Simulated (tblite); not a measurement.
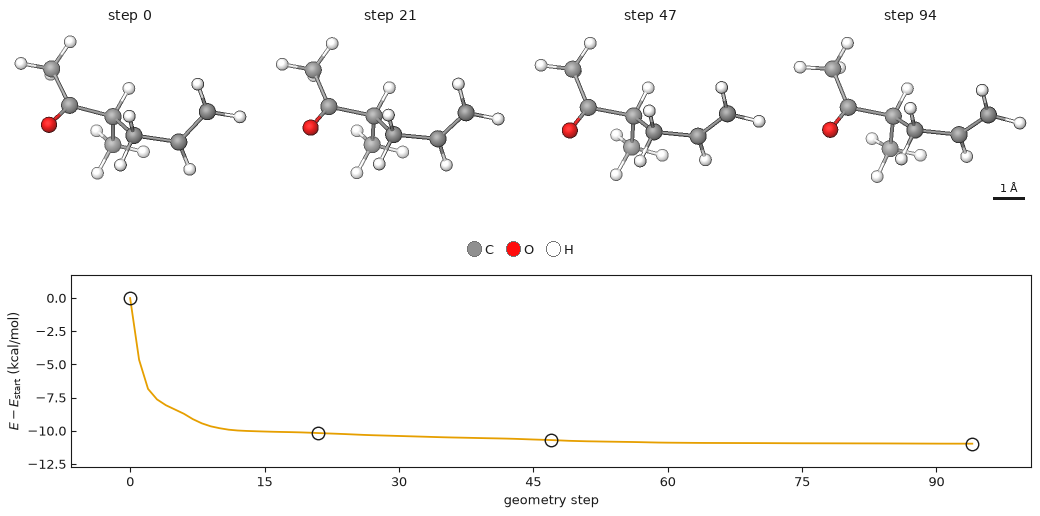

Frames of a relaxation of C7H12O (charge +1, multiplicity 2), marked on the history of the run. A ball-and-stick model, seen from a free direction.

Method: GFN2-xTB geometry optimisation, gas phase in tblite. 

What happens along the run?

An H atom moves most after the best rigid fit: 0.59 Å. By element the largest moves are H 0.59 Å, C 0.27 Å, O 0.22 Å. Among the contacts that change: C–C 1.428 → 1.334 Å, C–C 1.516 → 1.567 Å, C–O 1.228 → 1.183 Å, C–C 1.511 → 1.493 Å. Among the angles between lasting bonds that change: C–C–O 120.0° → 127.1°, C–C–C 117.2° → 112.0°, C–C–H 120.0° → 115.1°. Among other motions, groups turn about C–C by about 25°. After 94 geometry steps the energy has fallen by 11.0 kcal/mol. Cost: 0.65 s on 1 thread of Arm Neoverse V1, with other jobs on the host. From step 0 to 21: an H atom moves most (0.23 Å), energy −10.2 kcal/mol. From step 21 to 47: an H atom moves most (0.28 Å), energy −0.53 kcal/mol. From step 47 to 94: an H atom moves most (0.19 Å), energy −0.27 kcal/mol.

| step | E − E(0), kcal/mol |
| --- | --- |
| 0 | 0.00 |
| 1 | -4.65 |
| 2 | -6.84 |
| 3 | -7.63 |
| 4 | -8.07 |
| 5 | -8.39 |
| 6 | -8.71 |
| 7 | -9.12 |
| 8 | -9.43 |
| 9 | -9.66 |
| 10 | -9.80 |
| 14 | -10.03 |
| 19 | -10.11 |
| 23 | -10.22 |
| 28 | -10.35 |
| 32 | -10.43 |
| 37 | -10.51 |
| 41 | -10.57 |
| 45 | -10.65 |
| 50 | -10.77 |
| 54 | -10.82 |
| 59 | -10.88 |
| 63 | -10.91 |
| 67 | -10.92 |
| 72 | -10.93 |
| 76 | -10.94 |
| 81 | -10.94 |
| 85 | -10.95 |
| 90 | -10.96 |
| 94 | -10.97 |
